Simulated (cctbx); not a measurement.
# Structure factors of GaN: free atoms against the crystal

GaN (space group P6₃mc, No. 186), with a = 3.257 Å and c = 5.292 Å. Static structure factors of the conventional cell, from a density by PBE in GPAW (a 550 eV cutoff and 7 × 7 × 4 k-points), are set against those of free spherical atoms at the same places. The cell and the atoms were relaxed with PBE first.

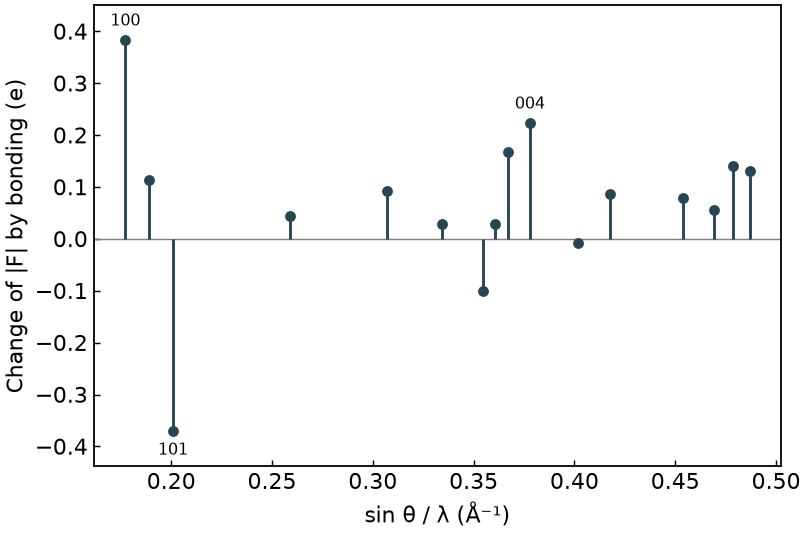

Among the reflections shown the largest change is on 100: |F| goes from 30.66 to 31.04 e, a change of +1.2 %.

| reflection | d (Å) | free atoms (e) | crystal (e) | change (e) |
| --- | --- | --- | --- | --- |
| 100 | 2.821 | 30.66 | 31.04 | 0.383 |
| 002 | 2.646 | 51.72 | 51.83 | 0.113 |
| 101 | 2.489 | 37.87 | 37.49 | −0.371 |
| 102 | 1.930 | 23.17 | 23.21 | 0.045 |
| 110 | 1.629 | 48.60 | 48.69 | 0.093 |
| 103 | 1.496 | 38.67 | 38.70 | 0.029 |
| 200 | 1.410 | 22.32 | 22.22 | −0.101 |
| 112 | 1.387 | 39.33 | 39.35 | 0.028 |

Unless a measurement is named, the values are calculated.

Measured cost of this study's runs, whether or not they are used above (GaN), on shared hosts:

| program | run | level | atoms | k-mesh | cutoff | hardware | wall time |
| --- | --- | --- | --- | --- | --- | --- | --- |
| GPAW | SCF and density | PBE | 4 | 7×7×4 | 550 eV | 4 MPI ranks of Arm Neoverse N1 | 9.9 s |
| cctbx | structure factors | – | – | – | – | 1 thread of Arm Neoverse N1 | 0.43 s |

Each time is that of one step. Some steps read the files of earlier runs, which need not all be listed here.
